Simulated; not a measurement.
**Geometry relaxation of RbWF₃ (part 1 of 3)**

RbWF₃ (Pm-3m, 5 atoms in the cell), computed with DFT PBE, scalar-relativistic, plane waves, PAW, spin-polarised.

The structure was made by swapping elements on the sites of another compound; it need not be a known phase. It belongs to a series of runs on one base structure; here: cubic perovskite type (Pm-3m, No. 221). Figures and captions count atoms from 1; the log counts them from 0 in places.

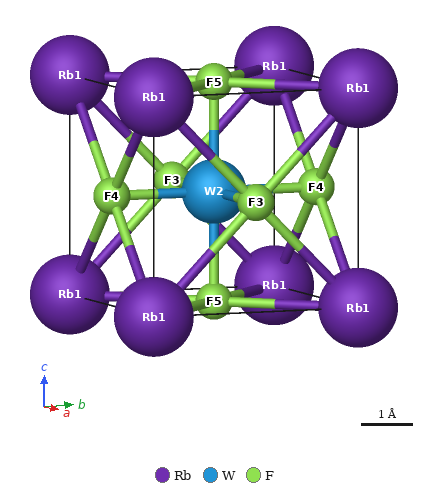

**Figure 1.** The input geometry (ball-and-stick view of the cell of the calculation, seen slightly off an axis; atoms are numbered from 1 in the order of the input). An atom can appear more than once, as a periodic image.

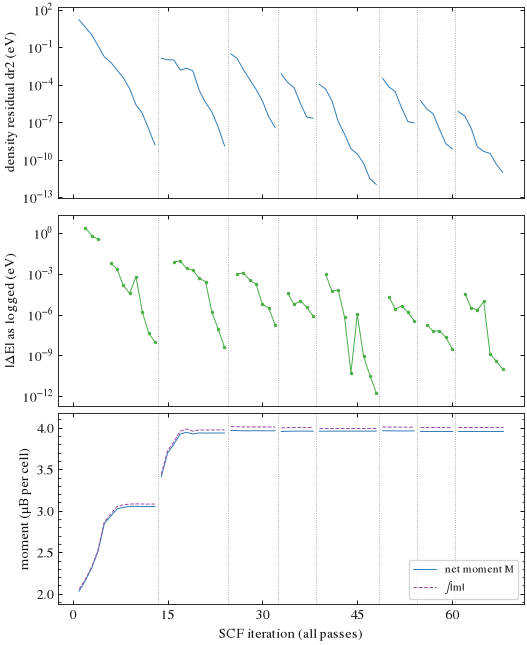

**Figure 2.** Convergence of the self-consistent field: density residual dr2, size of the energy change and magnetic moment against the SCF iteration. The dotted lines part the SCF passes of the relaxation: geometry steps, rejected trials and re-solves on a re-selected basis. The 8 passes take 6 to 13 iterations each, 68 in all. The net moment goes from 2.0 to 4.0 μB per cell.

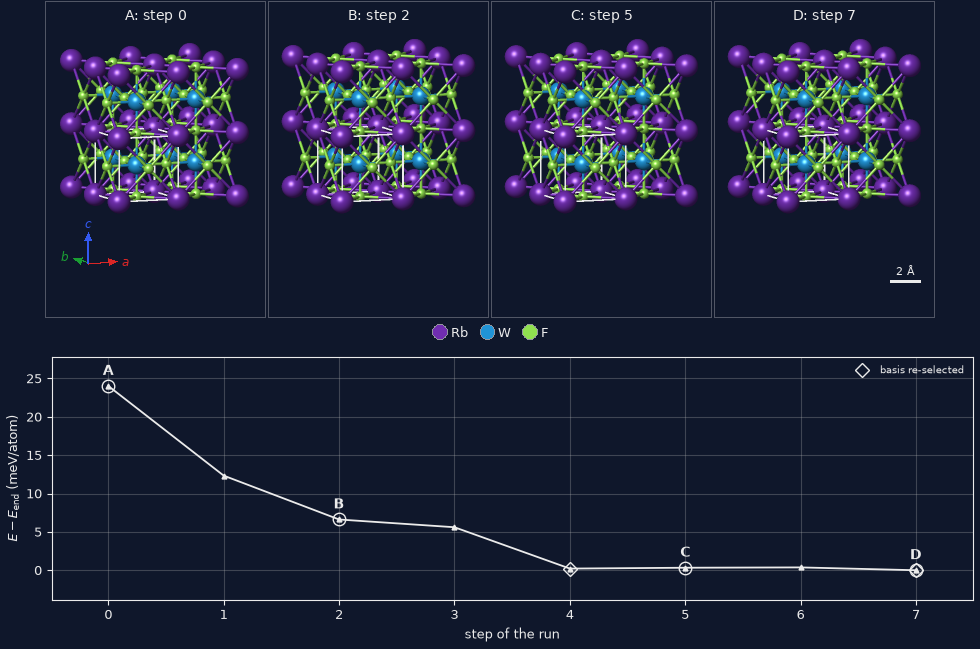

**Figure 3.** Frames of the relaxation (ball-and-stick view of the cell of the calculation, repeated 2 × 2 × 2, seen slightly off an axis) above the curves, on which the letters mark them (the first geometry is step 0 here and step 1 in the log).

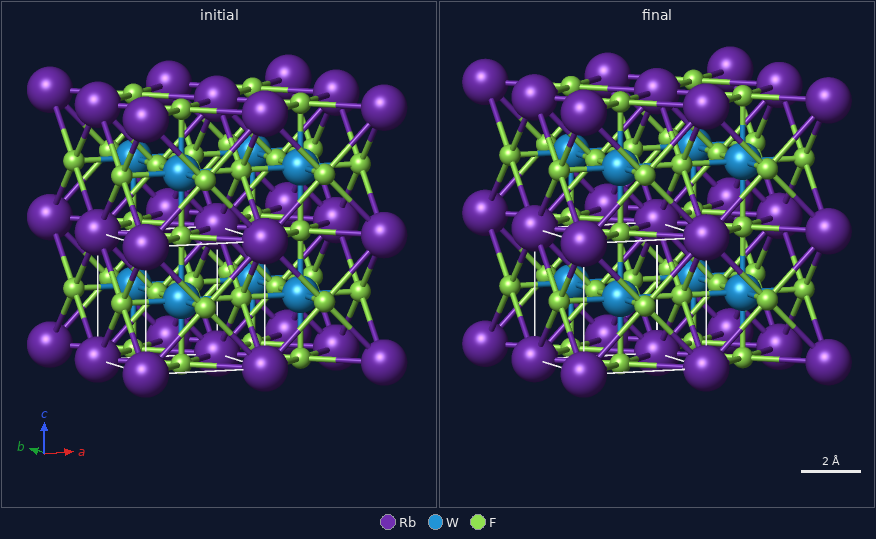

**Figure 4.** Before (left) and after (right) the relaxation, at one scale (ball-and-stick view of the cell of the calculation, repeated 2 × 2 × 2, seen slightly off an axis). The atoms keep their places relative to the cell (all moves are under 0.005 Å). Cell: a = b = c 4.384 → 4.504 Å (+2.7 %). Volume +8.4 %. Among the contacts that change: Rb1–F3 3.100 → 3.185 Å, W2–F3 2.192 → 2.252 Å. The space group stays Pm-3m (No. 221). Over 5 geometry steps the energy falls by 23.6 meV per atom. All forces vanish by symmetry, so only the cell relaxes. Pressure: 1.99 GPa at the start and 0.02 GPa at the end. The basis was re-selected once at an unchanged geometry, which shifts the energy a little without any move. The energy change given includes the shifts at the re-selections in mid-walk, which come without any move. A last SCF at the same geometry on a re-selected plane-wave basis shifts the energy by −0.4 meV per atom. (Atoms are counted from 1 in the order of the input.)

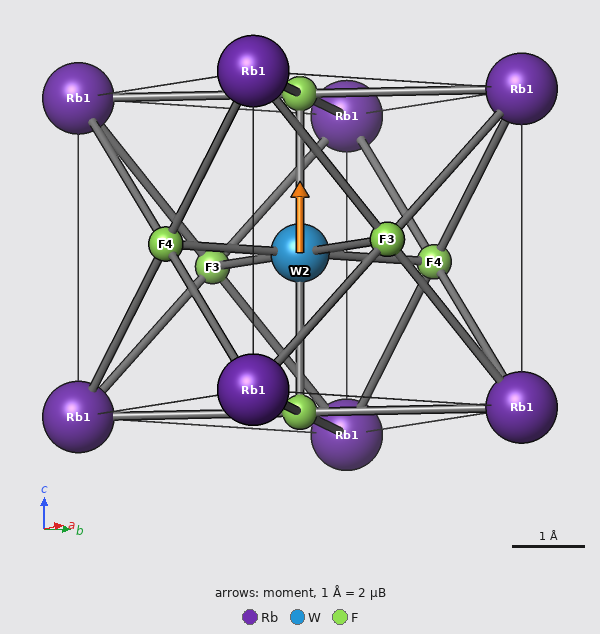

**Figure 5.** Magnetic moments of the sites as orange arrows (ball-and-stick view of the cell of the calculation, seen at an oblique angle; atoms are numbered from 1 in the order of the input); small moments hardly show. The run is collinear, so the axis drawn is arbitrary. Site moments: W2 (2.06 μB); all 3 F atoms (0.08 μB). They are counted near the atoms and needn't add up to the moment of the cell.

The input that produced these results follows, with the program's output.

**Input file**
```yaml
crystal:
  lattice:
    - [4.383988404, 0.0, 0.0]
    - [0.0, 4.383988404, 0.0]
    - [0.0, 0.0, 4.383988404]
  atoms:
    - { symbol: Rb, position: [0.0, 0.0, 0.0] }
    - { symbol: W, position: [0.5, 0.5, 0.5], spin: 1.92 }
    - { symbol: F, position: [0.0, 0.5, 0.5] }
    - { symbol: F, position: [0.5, 0.0, 0.5] }
    - { symbol: F, position: [0.5, 0.5, 0.0] }
basis:
  ecutwfc: 420
kpoints:
  mp_grid: { grid: [8, 8, 8] }
hamiltonian:
  xc: pbe
scf:
  occupations: { method: gaussian, width: 0.1 }
output:
  forces: true
  stress: true
  eigenvalues: true
  populations: true
magnetization:
  spin_polarized: true
relax:
  adjacent_minimum: "off"
  f_tol: 0.01
  max_steps: 80
  cell: { stress_tol: 0.05 }
```

Command:
```bash
dft run input.yaml --threads 1 --pin off --max-ram 2560MiB --backend cpu --events-out ev --progress --plain --runs-dir out
```

**Output**
```
Engine: dft, aarch64-unknown-linux-gnu
Pseudopotentials: kind: paw
Pseudopotential: Rb, paw, valence charge 9, recommended cutoff 420 eV (normal), Rb.paw
Pseudopotential: W, paw, valence charge 14, recommended cutoff 420 eV (normal), W.paw
Pseudopotential: F, paw, valence charge 7, recommended cutoff 420 eV (normal), F.paw
Functional definition: PBE
  parameter kappa = 0.804
  parameter beta = 0.06672455060314922
  exchange = pbe_x(kappa = kappa, mu = beta*pi^2/3)
  correlation = pbe_c(beta = beta)
Crystal: 5 atoms, lattice volume = 84.257 Å³
Basis set: ecut = 420 eV, 1647 PW (Γ), exchange–correlation on 60×60×60 points (8 copies of the dense FFT grid, shifted against one another)
Bands: 28, of which v1, the nominal top of the filled ones, is band 22 counted from 1 (21 counted from 0)
Symmetry: 48 space group operations
Space group: Pm-3m (ITA 221), of the structure as read, at distance tolerance 4.4e-5 Å
Magnetic group: BNS 221.92 (UNI 1594), of the structure as read, at distance tolerance 4.4e-5 Å
k-points: 35 of 512
Non-local potential: Rb, projectors of the file, l = 0: 3, l = 1: 2, l = 2: 2
Non-local potential: W, projectors of the file, l = 0: 3, l = 1: 2, l = 2: 2, l = 3: 1
Non-local potential: F, projectors of the file, l = 0: 2, l = 1: 2, l = 2: 1
PAW form: soft (Blöchl's): semilocal exchange-correlation on the pseudo side does not see the compensation charge
PAW one-centre angular grid: Rb, 110 points (default); XC on 64 Gauss nodes
PAW one-centre angular grid: W, 590 points (default); XC on 64 Gauss nodes
PAW one-centre angular grid: F, 110 points (default); XC on 64 Gauss nodes
Initial density: superposition of atomic densities (chi_scale 0.1, normalization cell, long waves kept (reshape's long-wave potential 0.00 eV rms))
Starting moments: Σ|m| = 1.92 μB on 1 of 5 sites
Initial wavefunctions: pseudopotential atomic-orbital guess
Functional: x = pbe(κ = 0.804, μ = 0.2195149727645171), c = pbe(β = 0.06672455060314922)
SCF iter   1: F=—  HF=-16079.567059 eV  |F-HF|=—  |Δ(HF+E_count)|=         —  Δρ=7.37e-2 (↑7.32e-2 ↓7.37e-2)  dr2=1.55e1  dr2_m=1.10e-1  M=2.031 μB ∫|m|=2.053 μB  β_m=0.30  ethr=3.10e-3  ⟨swp⟩=6.2  Hψ=9333  notcnv=0
Mixer restart at iter 1: flushing history
preconditioner: auto → Kerker (q_TF=auto, 2.448 Å⁻¹)  [metal: Δε(μ)=0.012 eV  Ē_g=9.669 eV  σ=0.100 eV  W_gap=0.07  n_scr=18 (ndim 8)  ℏωp=21.4 eV  f_vac=0.005  D(μ)=4.33/eV (n_scr^D=32)]
spin=Collinear: Kerker preconditioning applied to the charge; magnetization (m = ρ↑ − ρ↓) channel mixes plain (no charge-response kernel on spin).
SCF iter   2: F=—  HF=-16077.205878 eV  |F-HF|=—  |Δ(HF+E_count)|=    2.36e0  Δρ=3.67e-2 (↑3.67e-2 ↓2.92e-2)  dr2=3.86e0  dr2_m=9.66e-2  M=2.159 μB ∫|m|=2.175 μB  β_m=0.41  ethr=3.10e-3  ⟨swp⟩=3.0  Hψ=4294  notcnv=0  defer=59
SCF iter   3: F=—  HF=-16076.557005 eV  |F-HF|=—  |Δ(HF+E_count)|=   6.49e-1  Δρ=1.88e-2 (↑1.88e-2 ↓1.12e-2)  dr2=9.92e-1  dr2_m=3.43e-2  M=2.310 μB ∫|m|=2.323 μB  β_m=0.69  ethr=3.10e-3  ⟨swp⟩=3.0  Hψ=3749  notcnv=0  defer=63
SCF iter   4: F=—  HF=-16076.212564 eV  |F-HF|=—  |Δ(HF+E_count)|=   3.44e-1  Δρ=5.20e-3 (↑4.81e-3 ↓5.20e-3)  dr2=1.29e-1  dr2_m=1.36e-3  M=2.513 μB ∫|m|=2.527 μB  β_m=0.84  ethr=2.26e-3  ⟨swp⟩=3.0  Hψ=4197  notcnv=0  defer=64
SCF iter   5: F=—  HF=-16076.214258 eV  |F-HF|=—  |Δ(HF+E_count)|=         —  Δρ=5.73e-3 (↑5.73e-3 ↓5.10e-3)  dr2=1.65e-2  dr2_m=1.87e-2  M=2.847 μB ∫|m|=2.867 μB  β_m=0.84  ethr=2.93e-4  ⟨swp⟩=2.7  Hψ=3469  notcnv=0  defer=65
Mixer restart at iter 5: flushing history
SCF iter   6: F=—  HF=-16076.220353 eV  |F-HF|=—  |Δ(HF+E_count)|=   6.10e-3  Δρ=2.96e-3 (↑2.96e-3 ↓2.48e-3)  dr2=6.28e-3  dr2_m=4.01e-3  M=2.934 μB ∫|m|=2.958 μB  β_m=0.92  ethr=3.75e-5  ⟨swp⟩=2.2  Hψ=3015  notcnv=0  defer=58
SCF iter   7: F=—  HF=-16076.222593 eV  |F-HF|=—  |Δ(HF+E_count)|=   2.24e-3  Δρ=9.14e-4 (↑9.14e-4 ↓7.82e-4)  dr2=1.48e-3  dr2_m=3.91e-5  M=3.022 μB ∫|m|=3.051 μB  β_m=0.86  ethr=1.43e-5  ⟨swp⟩=2.0  Hψ=3282  notcnv=0  defer=60
SCF iter   8: F=—  HF=-16076.222455 eV  |F-HF|=—  |Δ(HF+E_count)|=   1.38e-4  Δρ=4.18e-4 (↑3.30e-4 ↓4.18e-4)  dr2=3.60e-4  dr2_m=7.39e-6  M=3.042 μB ∫|m|=3.071 μB  β_m=0.85  ethr=3.36e-6  ⟨swp⟩=2.1  Hψ=3173  notcnv=0  defer=60
SCF iter   9: F=—  HF=-16076.222491 eV  |F-HF|=—  |Δ(HF+E_count)|=   3.55e-5  Δρ=1.20e-4 (↑7.00e-5 ↓1.20e-4)  dr2=4.86e-5  dr2_m=1.61e-6  M=3.051 μB ∫|m|=3.080 μB  β_m=0.93  ethr=8.18e-7  ⟨swp⟩=2.3  Hψ=2893  notcnv=0  defer=60
SCF iter  10: F=—  HF=-16076.223086 eV  |F-HF|=—  |Δ(HF+E_count)|=   5.96e-4  Δρ=5.58e-5 (↑5.34e-5 ↓5.58e-5)  dr2=2.48e-6  dr2_m=1.48e-6  M=3.054 μB ∫|m|=3.083 μB  β_m=0.96  ethr=1.10e-7  ⟨swp⟩=2.0  Hψ=3412  notcnv=0  defer=60
SCF iter  11: F=—  HF=-16076.223088 eV  |F-HF|=—  |Δ(HF+E_count)|=   1.61e-6  Δρ=1.80e-5 (↑1.40e-5 ↓1.80e-5)  dr2=5.13e-7  dr2_m=1.08e-7  M=3.051 μB ∫|m|=3.081 μB  β_m=0.98  ethr=5.63e-9  ⟨swp⟩=2.0  Hψ=3209  notcnv=0  defer=60
SCF iter  12: F=—  HF=-16076.223088 eV  |F-HF|=—  |Δ(HF+E_count)|=   4.42e-8  Δρ=3.78e-6 (↑2.39e-6 ↓3.78e-6)  dr2=2.95e-8  dr2_m=2.17e-9  M=3.051 μB ∫|m|=3.080 μB  β_m=0.99  ethr=1.17e-9  ⟨swp⟩=2.1  Hψ=2963  notcnv=0  defer=60
SCF iter  13: F=-16076.223088 eV  HF=-16076.223088 eV  |F-HF|=1.29e-10  |Δ(HF+E_count)|=   9.64e-9  Δρ=1.21e-6 (↑1.21e-6 ↓4.90e-7)  dr2=1.54e-9  dr2_m=2.86e-10  M=3.051 μB ∫|m|=3.080 μB  ethr=6.71e-11  ⟨swp⟩=6.2  Hψ=7729  notcnv=0
the search or the solves at the SCF's close seem to have found levels that the self-consistency loop had missed (the run counts 1). By its estimate they hold under 1e-12 electrons; where the run keeps them, the occupations were computed again with them
SCF 1 converged in 13 iterations: F = -16076.223088 eV  dr2 = 1.54e-9
  greatest PAW one-centre occupation: 1.000 electrons in one spin orbital (limit 2), on the W atom at site 1 (counted from 0), in its partial waves of l = 0
relax step   1: F+E_penalty+E_count = -16076.22308787 eV  Δ(F+E_penalty+E_count) = +0.000e0 eV  max|allowed force component| = 1.497e-28 eV/Å  Δτ_max = 0.0000 Å  P = +1.995 GPa  Ω = 84.257 Å³  (13 SCF iters, dr2 threshold 1.00e-7 eV, accepted)
Crystal: 5 atoms, lattice volume = 86.519 Å³
Basis set: ecut = 420 eV, 1743 PW (Γ), exchange–correlation on 60×60×60 points (8 copies of the dense FFT grid, shifted against one another)
Initial density: handed on by an earlier stage of this run
Starting moments: Σ|m| = 1.92 μB on 1 of 5 sites; this step starts from the density that it was given
Initial wavefunctions: those handed on with the density
iter 1 solved again at ethr=2.89e-5 eV; its pass at ethr=3.10e-3 eV (dr2=1.27e-2 eV) is discarded
```

Run time: the PBE cell relaxation behind this (5 atoms in its input) took 1.7 min (wall time) on one thread of Arm Neoverse V1, with a peak memory of 0.46 GiB. The host was shared, and the program was a development build.
